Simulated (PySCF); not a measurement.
# N2O: the cost of one run

Computed with PySCF 2.14.0. Level: levels as typed in each script, gas phase, geometry from GFN2-xTB.

**1. Starting geometry**

SMILES `[N-]=[N+]=O`, 3 atoms, charge 0, spin multiplicity 1.

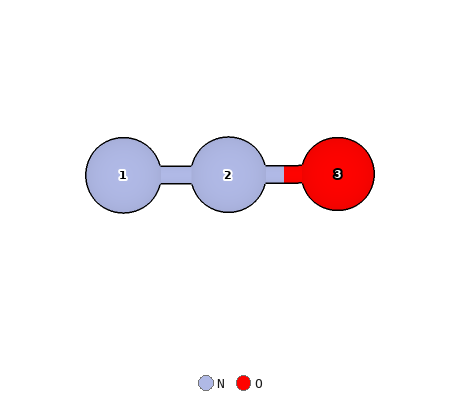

The structure; nitrogen light blue, oxygen red; atoms are numbered from 1 in the order of the file.

Coordinates:

```csv
atom,x (Å),y (Å),z (Å)
N1,1.1723,0.0000,0.0000
N2,0.0665,0.0000,0.0000
O3,-1.0839,0.0000,0.0000
```

**2. Removing and adding an electron (PBE0/6-311+g**)**

File input.py:

```python
import numpy as np
from pyscf import gto, scf, dft
from pyscf.scf import atom_ks, atom_hf
from scipy.linalg import block_diag

def solve(mol, dm0=None, hcore=None):
    mf = (dft.UKS if mol.spin else dft.RKS)(mol, xc='pbe0')
    mf.grids.level = 3
    mf = mf.density_fit(auxbasis='def2-universal-jkfit')
    mf.conv_tol, mf.max_cycle = 1e-8, 80
    if hcore is not None:
        mf.get_hcore = lambda *args: hcore
    mf.kernel(dm0)
    if not mf.converged:
        mf = mf.newton().run(mf.mo_coeff, mf.mo_occ, max_cycle=30)
    assert mf.converged, 'SCF not converged'
    return mf

mol = gto.M(atom='''
N      1.17225     0.00000     0.00000
N      0.06654     0.00000     0.00000
O     -1.08394     0.00000     0.00000
''', basis='6-311+g**', charge=0, spin=0, verbose=4)
mf = solve(mol)
out = dict(e0=mf.e_tot, dm0=mf.make_rdm1(), c=mf.mo_coeff, occ=mf.mo_occ, eps=mf.mo_energy)
for name, dq, spin in [('cation', 1, 1), ('anion', -1, 1)]:
    ion = mol.copy().set(charge=mol.charge + dq, spin=spin).build()
    mi = solve(ion)
    if spin and dq > 0 and mol.nao < 130:
        c, _, stable, _ = mi.stability(return_status=True)
        if not stable:
            mi = solve(ion, mi.make_rdm1(c, mi.mo_occ))
    print(name, 'vertical energy change / eV', (mi.e_tot - mf.e_tot) * 27.211386)
    out.update({'e_' + name: mi.e_tot, 'dm_' + name: mi.make_rdm1(), 's2_' + name: mi.spin_square()[0], 'eps_' + name: mi.mo_energy, 'occ_' + name: mi.mo_occ})
# spherically averaged free atoms, for the promolecule
atm = atom_ks.get_atm_nrks(mol, xc='pbe0')
pro = block_diag(*[(atm[a[0]][2] * atm[a[0]][3]) @ atm[a[0]][2].T for a in mol._atom])
np.savez('result.npz', pro=pro, **out)
```

Run with:

```
$ OMP_NUM_THREADS=1 python input.py
```

**Question.** How long does this run take on 1 thread of Intel Xeon Platinum 8259CL at 2.50GHz (Skylake/Cascade Lake), shared host, and how much memory does it need?

About 26 s, with a peak of 0.27 GiB.
